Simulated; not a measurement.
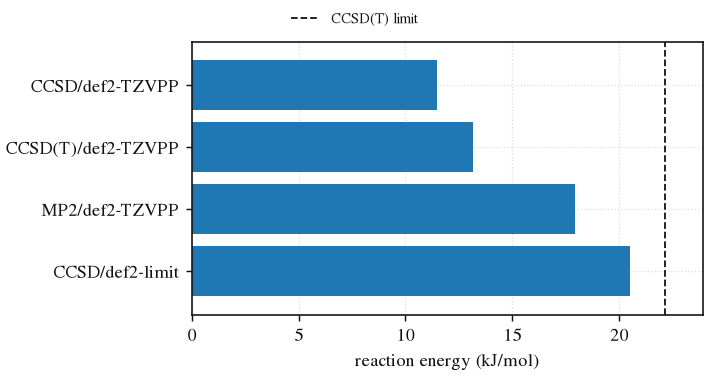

Electronic reaction energy of GeBrF₃ ([F][Ge]([F])([F])[Br]) + HF (F) → GeF₄ ([F][Ge]([F])([F])[F]) + HBr (Br) (SMILES in brackets) at several levels (functionals in def2-TZVPP unless a basis is named), isolated molecules at PBE0-D4 triple-zeta geometries, minima by their frequencies, no zero-point or thermal terms. The line is frozen-core CCSD(T) at the basis limit (MP2 extrapolated from triple and quadruple zeta, plus CCSD(T) less MP2 in a smaller set). The distance of CCSD/def2-TZVPP, CCSD(T)/def2-TZVPP and MP2/def2-TZVPP to the limit includes basis error. The limit lies 9.0 kJ/mol from CCSD(T)/def2-TZVPP, so the line itself is uncertain by a part of that.

### What range do the values span, the line included?

From 11.5 kJ/mol (CCSD/def2-TZVPP) to 22.2 kJ/mol (CCSD(T) limit).

### Give the values.

| level | kJ/mol | less CCSD(T) limit |
| --- | --- | --- |
| CCSD/def2-TZVPP | 11.5 | −10.7 |
| CCSD(T)/def2-TZVPP | 13.2 | −9.0 |
| MP2/def2-TZVPP | 18.0 | −4.2 |
| CCSD/def2-limit | 20.5 | −1.7 |
| CCSD(T) limit | 22.2 | 0.0 |

Known limits of this run: no scalar relativity up to krypton; outer-core shells are correlated without core-valence functions, which makes the correlated values less sure.
